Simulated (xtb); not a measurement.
# Run report: CH₄GeS, geometry relaxation (part 1 of 3)

System: CH₄GeS, SMILES S=[CH][GeH3].
Method: GFN1-xTB (xtb 6.7.1).

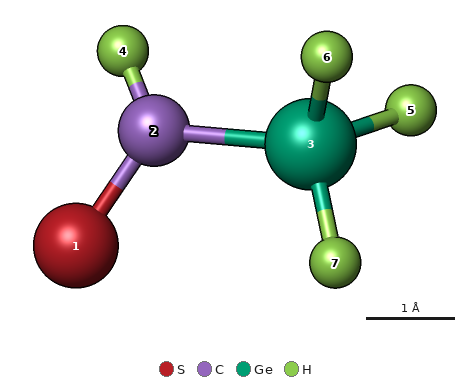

The input geometry (ball-and-stick view, seen at a tilt; atoms are numbered from 1 in the order of the input). Sticks mark near contacts. Bond lengths as drawn: C–Ge 1.95 Å, C–H 1.10 Å, C–S 1.60 Å and Ge–H 1.49 to 1.58 Å.

Input (struc.tmol)
```
$coord
      0.365548621548     -4.386299999653      1.013327839808  s
     -1.128563338888     -1.900044029266      0.157659850578  c
      0.723897386560      1.261694544368     -0.167448631903  ge
     -3.060638225966     -2.135371623566     -0.551195316031  h
      0.791077150291      2.361420662594     -2.932987226248  h
     -0.599912455524      3.383119989134      1.405068065443  h
      3.360594453728      1.076028952623      0.784859951341  h
$end
```

File .CHRG
```
0
```

File .UHF
```
0
```

Launched with:
```bash
xtb struc.tmol --gfn 1 --ohess crude | tee xtb.out
```

What the program printed
```
* xtb version 6.7.1
   ID    Z sym.   atoms
    1   16 s      1
    2    6 c      2
    3   32 ge     3
    4    1 h      4-7

           -------------------------------------------------
          |                Calculation Setup                |
           -------------------------------------------------

          program call               : xtb struc.tmol --gfn 1 --ohess crude
          coordinate file            : struc.tmol
          omp threads                :                     1

           -------------------------------------------------
          |                 G F N 1 - x T B                 |
           -------------------------------------------------

      * Hamiltonian:
        H0-scaling (s, p, d)           1.850000    2.250000    2.000000
        zeta-weighting                 0.000000
      * Dispersion:
        s8                             2.400000
        a1                             0.630000
        a2                             5.000000
        s9                             0.000000
      * Repulsion:
        kExp                           1.500000
        rExp                           1.000000
      * Coulomb:
        alpha                          2.000000
        third order                    atomic
        anisotropic                    false
      * Halogen bond correction:
        rad-scale                      1.300000
        damping                        0.440000

          ...................................................
          :                      SETUP                      :
          :.................................................:
          :  # basis functions                  32          :
          :  # atomic orbitals                  30          :
          :  # shells                           16          :
          :  # electrons                        18          :
          :  # halogen bonds                     0          :
          :  max. iterations                   250          :
          :  Hamiltonian                  GFN1-xTB          :
          :  restarted?                      false          :
          :  GBSA solvation                  false          :
          :  PC potential                    false          :
          :  electronic temp.          300.0000000     K    :
          :  accuracy                    1.0000000          :
          :  -> integral cutoff          0.2500000E+02      :
          :  -> integral neglect         0.1000000E-07      :
          :  -> SCF convergence          0.1000000E-05 Eh   :
          :  -> wf. convergence          0.2000000E-04 e    :
          :  Broyden damping             0.4000000          :
          :  net charge                          0          :
          :  unpaired electrons                  0          :
          ...................................................

 iter      E             dE          RMSdq      gap      omega  full diag
   1     -9.5667370 -0.956674E+01  0.567E+00    1.99       0.0  T
   2     -9.6175177 -0.507807E-01  0.331E+00    1.76       1.0  T
   3     -9.5919714  0.255463E-01  0.190E+00    1.94       1.0  T
   4     -9.6299576 -0.379861E-01  0.935E-01    1.69       1.0  T
   5     -9.6318950 -0.193739E-02  0.234E-01    1.81       1.0  T
   6     -9.6329694 -0.107447E-02  0.521E-02    1.79       1.0  T
   7     -9.6329752 -0.579140E-05  0.185E-02    1.79       2.0  T
   8     -9.6329768 -0.159104E-05  0.424E-03    1.79       8.9  T
   9     -9.6329769 -0.674349E-07  0.202E-03    1.79      18.7  T
  10     -9.6329769 -0.205087E-07  0.249E-04    1.79     151.9  T
  11     -9.6329769 -0.202011E-09  0.496E-05    1.79     761.7  T
  12     -9.6329769 -0.146443E-10  0.295E-06    1.79   12821.0  T

   *** convergence criteria satisfied after 12 iterations ***

         #    Occupation            Energy/Eh            Energy/eV
      -------------------------------------------------------------
         1        2.0000           -0.8816326             -23.9904
       ...           ...                  ...                  ...
         3        2.0000           -0.6205588             -16.8863
         4        2.0000           -0.5430655             -14.7776
         5        2.0000           -0.4981569             -13.5555
         6        2.0000           -0.4969277             -13.5221
         7        2.0000           -0.4812625             -13.0958
         8        2.0000           -0.4747629             -12.9190
         9        2.0000           -0.4066180             -11.0646 (HOMO)
        10                         -0.3407833              -9.2732 (LUMO)
        11                         -0.2353196              -6.4034
        12                         -0.2342973              -6.3756
        13                         -0.1925080              -5.2384
        14                         -0.1779913              -4.8434
       ...                                ...                  ...
        30                          0.5596041              15.2276
      -------------------------------------------------------------
                  HL-Gap            0.0658347 Eh            1.7915 eV
             Fermi-level           -0.3746421 Eh          -10.1945 eV

 SCC (total)                   0 d,  0 h,  0 min,  0.007 sec
 SCC setup                      ...        0 min,  0.000 sec (  1.344%)
 Dispersion                     ...        0 min,  0.000 sec (  0.633%)
 classical contributions        ...        0 min,  0.000 sec (  0.242%)
 integral evaluation            ...        0 min,  0.002 sec ( 26.555%)
 iterations                     ...        0 min,  0.002 sec ( 30.942%)
 molecular gradient             ...        0 min,  0.003 sec ( 37.487%)
 printout                       ...        0 min,  0.000 sec (  1.935%)

         :::::::::::::::::::::::::::::::::::::::::::::::::::::
         ::                     SUMMARY                     ::
         :::::::::::::::::::::::::::::::::::::::::::::::::::::
         :: total energy              -9.561418107379 Eh    ::
         :: gradient norm              0.055892819528 Eh/a0 ::
         :: HOMO-LUMO gap              1.791454141536 eV    ::
         ::.................................................::
         :: SCC energy                -9.632976918451 Eh    ::
         :: -> electrostatic           0.018065846122 Eh    ::
         :: repulsion energy           0.073674298559 Eh    ::
         :: dispersion energy         -0.002115487487 Eh    ::
         :: halogen bond corr.         0.000000000000 Eh    ::
         :: add. restraining           0.000000000000 Eh    ::
         :: total charge              -0.000000000000 e     ::
         :::::::::::::::::::::::::::::::::::::::::::::::::::::

      -----------------------------------------------------------
     |                   =====================                   |
     |                        A N C O P T                        |
     |                   =====================                   |
     |               Approximate Normal Coordinate               |
     |                Rational Function Optimizer                |
      -----------------------------------------------------------
      -----------------------------------------------------------
     |                   =====================                   |
     |                        A N C O P T                        |
     |                   =====================                   |
     |               Approximate Normal Coordinate               |
     |                Rational Function Optimizer                |
      -----------------------------------------------------------

          ...................................................
          :                      SETUP                      :
          :.................................................:
          :   optimization level             crude          :
          :   max. optcycles                   200          :
          :   ANC micro-cycles                  20          :
          :   degrees of freedom                15          :
          :.................................................:
          :   RF solver                   davidson          :
          :   write xtbopt.log                true          :
          :   linear?                        false          :
          :   energy convergence         0.5000000E-03 Eh   :
          :   grad. convergence          0.1000000E-01 Eh/α :
          :   maxmium RF displ.          1.0000000          :
          :   Hlow (freq-cutoff)         0.1000000E-01      :
          :   Hmax (freq-cutoff)         5.0000000          :
          :   S6 in model hess.         20.0000000          :
          ...................................................

generating ANC from exact Hessian ...
Using Lindh-Hessian (1995)
 Shifting diagonal of input Hessian by    7.0014743210753336E-003
 Lowest  eigenvalues of input Hessian
    0.000000    0.000000    0.000000    0.000000    0.000000    0.000000
    0.010000    0.011260    0.014066    0.016265    0.019040    0.020209
    0.025091    0.050184    0.119430    0.225572    0.367094    0.416486
 Highest eigenvalues
    0.225572    0.367094    0.416486    0.509063    0.959332    1.735272

........................................................................
.............................. CYCLE    1 ..............................
........................................................................

 iter      E             dE          RMSdq      gap      omega  full diag
   1     -9.6329769 -0.963298E+01  0.121E-06    1.79       0.0  T
   2     -9.6329769 -0.888178E-14  0.674E-07    1.79   56116.5  T
   3     -9.6329769 -0.301981E-13  0.339E-07    1.79  100000.0  T
     SCC iter.                  ...        0 min,  0.001 sec
     gradient                   ...        0 min,  0.003 sec
 * total energy  :    -9.5614181 Eh     change       -0.5684342E-13 Eh
   gradient norm :     0.0558927 Eh/α   predicted     0.0000000E+00 (-100.00%)
   displ. norm   :     0.4253150 α      lambda       -0.1177721E-01
   maximum displ.:     0.3314673 α      in ANC's #7, #6, #9, ...

........................................................................
.............................. CYCLE    2 ..............................
........................................................................

 iter      E             dE          RMSdq      gap      omega  full diag
   1     -9.6310123 -0.963101E+01  0.226E-01    1.69       0.0  T
   2     -9.6313230 -0.310749E-03  0.150E-01    1.71       1.0  T
   3     -9.6314877 -0.164681E-03  0.653E-02    1.71       1.0  T
   4     -9.6314869  0.792716E-06  0.544E-02    1.70       1.0  T
   5     -9.6315105 -0.236169E-04  0.146E-02    1.70       2.6  T
   6     -9.6315111 -0.598430E-06  0.242E-03    1.70      15.6  T
   7     -9.6315111 -0.546055E-08  0.549E-04    1.70      68.9  T
   8     -9.6315111 -0.242149E-09  0.405E-05    1.70     932.5  T
   9     -9.6315111 -0.484768E-11  0.130E-05    1.70    2914.1  T
     SCC iter.                  ...        0 min,  0.001 sec
     gradient                   ...        0 min,  0.003 sec
 * total energy  :    -9.5638755 Eh     change       -0.2457423E-02 Eh
   gradient norm :     0.0322432 Eh/α   predicted    -0.6953808E-02 ( 182.97%)
   displ. norm   :     0.3568749 α      lambda       -0.8894930E-02
   maximum displ.:     0.2031208 α      in ANC's #5, #7, #2, ...

........................................................................
.............................. CYCLE    3 ..............................
........................................................................

 iter      E             dE          RMSdq      gap      omega  full diag
   1     -9.6462199 -0.964622E+01  0.186E-01    1.75       0.0  T
   2     -9.6462952 -0.752752E-04  0.121E-01    1.74       1.0  T
   3     -9.6463463 -0.511090E-04  0.724E-02    1.75       1.0  T
   4     -9.6463933 -0.469983E-04  0.330E-02    1.74       1.1  T
   5     -9.6463982 -0.483795E-05  0.881E-03    1.75       4.3  T
   6     -9.6463984 -0.215124E-06  0.221E-03    1.75      17.1  T
   7     -9.6463984 -0.662716E-08  0.225E-04    1.75     167.7  T
   8     -9.6463984 -0.102800E-09  0.111E-05    1.75    3406.4  T
   9     -9.6463984 -0.534683E-12  0.391E-06    1.75    9658.7  T
     SCC iter.                  ...        0 min,  0.001 sec
     gradient                   ...        0 min,  0.003 sec
 * total energy  :    -9.5660467 Eh     change       -0.2171146E-02 Eh
   gradient norm :     0.0252577 Eh/α   predicted    -0.5013898E-02 ( 130.93%)
   displ. norm   :     0.1505441 α      lambda       -0.2403845E-02
   maximum displ.:     0.0801303 α      in ANC's #5, #9, #3, ...

........................................................................
.............................. CYCLE    4 ..............................
........................................................................

 iter      E             dE          RMSdq      gap      omega  full diag
   1     -9.6417566 -0.964176E+01  0.119E-01    1.76       0.0  T
   2     -9.6418187 -0.620404E-04  0.736E-02    1.76       1.0  T
   3     -9.6418571 -0.384122E-04  0.370E-02    1.76       1.0  T
   4     -9.6418649 -0.781249E-05  0.254E-02    1.76       1.5  T
   5     -9.6418689 -0.402446E-05  0.342E-03    1.76      11.1  T
   6     -9.6418689 -0.397206E-07  0.892E-04    1.76      42.4  T
   7     -9.6418689 -0.249954E-08  0.177E-04    1.76     213.9  T
   8     -9.6418689 -0.490186E-10  0.263E-05    1.76    1438.5  T
     SCC iter.                  ...        0 min,  0.001 sec
     gradient                   ...        0 min,  0.003 sec
 * total energy  :    -9.5669507 Eh     change       -0.9039922E-03 Eh
   gradient norm :     0.0081626 Eh/α   predicted    -0.1229164E-02 (  35.97%)
   displ. norm   :     0.0647526 α      lambda       -0.2646201E-03
   maximum displ.:     0.0328130 α      in ANC's #2, #3, #7, ...

........................................................................
.............................. CYCLE    5 ..............................
........................................................................

 iter      E             dE          RMSdq      gap      omega  full diag
   1     -9.6420161 -0.964202E+01  0.312E-02    1.75       0.0  T
   2     -9.6420182 -0.208694E-05  0.149E-02    1.75       2.5  T
   3     -9.6420176  0.529170E-06  0.825E-03    1.75       4.6  T
   4     -9.6420186 -0.927686E-06  0.349E-03    1.75      10.8  T
   5     -9.6420186 -0.606338E-07  0.145E-03    1.75      26.0  T
   6     -9.6420186 -0.130171E-07  0.308E-04    1.75     122.6  T
   7     -9.6420186 -0.396945E-10  0.781E-05    1.75     484.2  T
   8     -9.6420186 -0.101377E-10  0.297E-06    1.75   12735.4  T
     SCC iter.                  ...        0 min,  0.001 sec
     gradient                   ...        0 min,  0.003 sec
 * total energy  :    -9.5670689 Eh     change       -0.1182683E-03 Eh
   gradient norm :     0.0014647 Eh/α   predicted    -0.1328656E-03 (  12.34%)
   displ. norm   :     0.0567788 α      lambda       -0.3371437E-04
   maximum displ.:     0.0383427 α      in ANC's #6, #3, #4, ...

   *** GEOMETRY OPTIMIZATION CONVERGED AFTER 5 ITERATIONS ***

------------------------------------------------------------------------
 total energy gain   :        -0.0056508 Eh       -3.5459 kcal/mol
 total RMSD          :         0.1180182 a0        0.0625 Å
 total power (kW/mol):        -2.9672503 (step) -489.8021 (real)
------------------------------------------------------------------------

 ANCopt (total)                0 d,  0 h,  0 min,  0.030 sec
 optimizer setup                ...        0 min,  0.000 sec (  0.183%)
 model hessian                  ...        0 min,  0.000 sec (  0.687%)
 ANC generation                 ...        0 min,  0.000 sec (  0.230%)
 coordinate transformation      ...        0 min,  0.000 sec (  0.136%)
 single point calculation       ...        0 min,  0.029 sec ( 95.602%)
 optimization log               ...        0 min,  0.000 sec (  1.041%)
 hessian update                 ...        0 min,  0.000 sec (  0.079%)
 rational function              ...        0 min,  0.000 sec (  1.169%)

================
 final structure:
================
$coord
        0.37468143406052       -4.39157798343383        1.10453100812731      s
       -1.04424523515319       -1.87011405618300        0.03942336591533      c
        0.70360757867989        1.32635318766045       -0.16323499558351      ge
       -3.00944054334568       -1.99965345356722       -0.55955125851190      h
        0.71514212686075        2.28430380614408       -2.81585688081004      h
       -0.62093148151585        3.30253571728066        1.35341492060904      h
        3.33318971216257        1.00870127833286        0.75055837324177      h
$end

 Bond Distances (Angstroems)
 ---------------------------
S1-C2=1.6315         C2-S1=1.6315         C2-Ge3=1.9308        C2-H4=1.0893         Ge3-C2=1.9308        Ge3-H5=1.4924
Ge3-H6=1.4930        Ge3-H7=1.4827        H4-C2=1.0893         H5-Ge3=1.4924        H6-Ge3=1.4930        H7-Ge3=1.4827
 C  H  Rav=1.0893 sigma=0.0000  Rmin=1.0893  Rmax=1.0893     1
 S  C  Rav=1.6315 sigma=0.0000  Rmin=1.6315  Rmax=1.6315     1
 Ge H  Rav=1.4894 sigma=0.0047  Rmin=1.4827  Rmax=1.4930     3
 Ge C  Rav=1.9308 sigma=0.0000  Rmin=1.9308  Rmax=1.9308     1

 selected bond angles (degree)
```

Time and hardware: the xtb run behind this (7 atoms in its input) needed 0.32 s of wall time on one thread of Intel Xeon at 2.7 GHz. The host was shared with other jobs.
